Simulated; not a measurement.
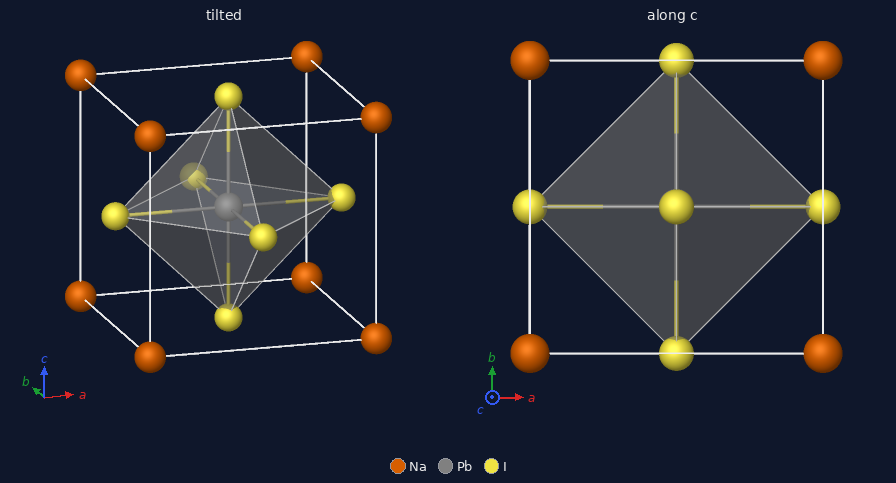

The figure gives a polyhedral picture of the atoms, viewed slightly off an axis and along the c axis. The frame is the conventional unit cell; atoms at its boundary are shown with their periodic copies.

NaPbI3, space group P4/mmm (No. 123), a = 6.317 Å, b = 6.317 Å, c = 6.128 Å, α = 90.00°, β = 90.00°, γ = 90.00°. Source of the structure: a structure type filled with these elements by a generator (whether the compound takes this form wasn't checked). The cell was then strained or its atoms displaced on purpose. It was run through an electronic-structure code as a DFT input.

This one geometry was computed with an electronic-structure code (DFT, plane waves, PAW) at three levels of theory: PBE, r2SCAN and HSE06. It was relaxed with r2SCAN and then strained.

Question: How does the band gap change with the level of theory?

Answer: PBE: a gap of 1.19 eV, direct; r2SCAN: a gap of 1.48 eV, direct; HSE06: a gap of 1.74 eV, direct.

Question: Collect the results in a table.

Answer:
| level | cutoff (eV) | k-mesh of the run's cell | gap (eV) | pressure (GPa) |
| --- | --- | --- | --- | --- |
| PBE | 420 | 4×4×4 | 1.19 | 0.9 |
| r2SCAN | 500 | 4×4×4 | 1.48 | 0.6 |
| HSE06 | 420 | 2×2×2 | 1.74 | 1.7 |

Gaps are taken on the k-mesh, the band path or extra points of each run.

Wall times with 5 atoms in the input: PBE single point, 15 s; r2SCAN single point, 30 s; HSE06 single point, 2.7 min. They ran on 2 threads (processor not recorded). Launch command: `dft run input.yaml --threads 2 --pin off --max-ram 2211MiB --backend cpu --events-out ev --progress --plain --runs-dir out`. This isn't a like-for-like benchmark. The program was a development build.
